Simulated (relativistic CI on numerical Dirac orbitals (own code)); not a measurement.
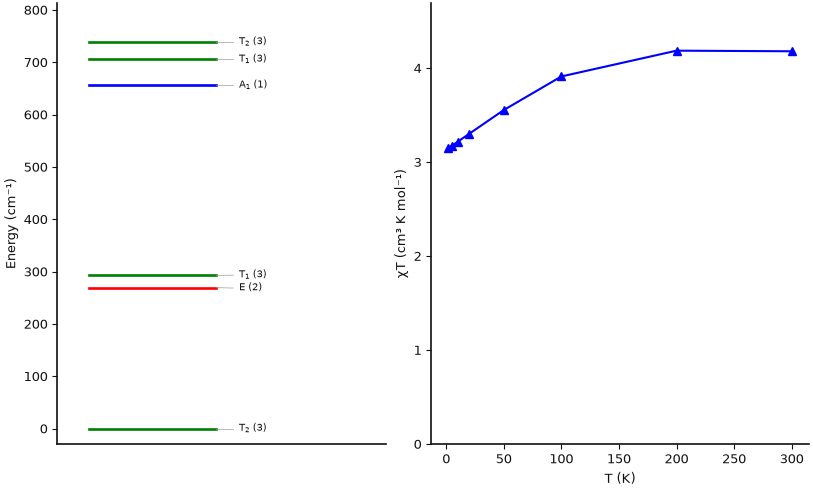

Co³⁺ (3d⁶) in a field of Oh symmetry with 10Dq = 14,050 cm⁻¹. Labels give the double-group representation and, in brackets, the degeneracy; the lowest 6 of 91 levels are drawn. Level of the calculation: Dirac CI, KLI exchange-only orbitals, Breit term, model QED, valence Slater integrals scaled by 0.9. One open-shell configuration in a parametric field without covalency; powder susceptibility by Van Vleck's formula.

What are the ground level and the first gap?

The free ion's lowest level is ⁵D₄. The ground level is T₂, a triplet, with total spin S = 2.00 (from expectation values). The next level lies at 269 cm⁻¹ (E). The field lowers the ground state by 5,470 cm⁻¹ against the free ion. χT is 3.15 cm³ K mol⁻¹ at 2 K, 3.55 at 50 K and 4.18 at 300 K, an effective moment of 5.78 μB at room temperature.
